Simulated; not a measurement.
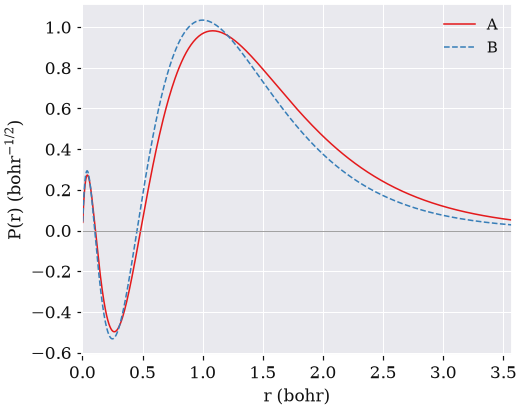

Two nuclei with the same 19 electrons, [Ar] 4s1 (high spin), were computed: Ca⁺; K. Method: non-relativistic Kohn-Sham, PBE, spin-polarised, spherical densities, point nucleus; computed with the in-house radial solver.

The plot shows P(r) = r R(r) of the 3s down orbital in both runs.

Assign A and B.

A is K (⟨r⟩ = 1.27 bohr, eigenvalue −34.9 eV); B is Ca⁺ (⟨r⟩ = 1.16 bohr, eigenvalue −53.5 eV). The larger nuclear charge pulls the orbital in.

Of two timed runs behind this, the shorter needed 2.5 s of wall time and the longer 5.7 s, on one thread (processor not recorded).
